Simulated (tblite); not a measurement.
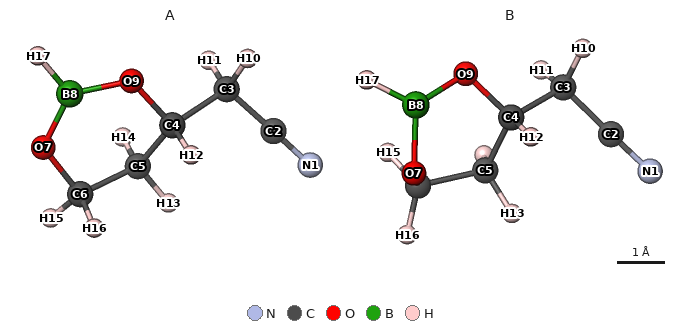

Two geometries of C5H8BNO2, drawn at one scale. One is the start of a relaxation, the other its converged end. A ball-and-stick model, seen at a tilt.

All numbers below come from GFN2-xTB geometry optimisation, gas phase in tblite. 

> Which one is relaxed?

Structure A is the relaxed one. The atom that moves furthest after the best rigid fit is H15 (1.41 Å). Largest moves by element: H 1.41 Å, O 1.08 Å, B 0.47 Å, C 0.26 Å, N 0.25 Å. Near-neighbour distances that change, for instance: O7–B8 1.472 → 1.347 Å, B8–O9 1.474 → 1.355 Å, C3–H11 1.131 → 1.093 Å, C4–O9 1.384 → 1.414 Å. Among the angles between lasting bonds that change: C6–O7–B8 106.0° → 119.9°, C4–O9–B8 108.5° → 119.9°, O7–B8–O9 114.9° → 124.2°. Among other motions, torsion angles change about C6–O7 by about 100°, C5–C6 by about 85°, C4–O9 by about 30°. The energy falls by 38.2 kcal/mol in 91 geometry steps. The run took 0.94 s on 1 thread of Arm Neoverse N1, on a shared host.
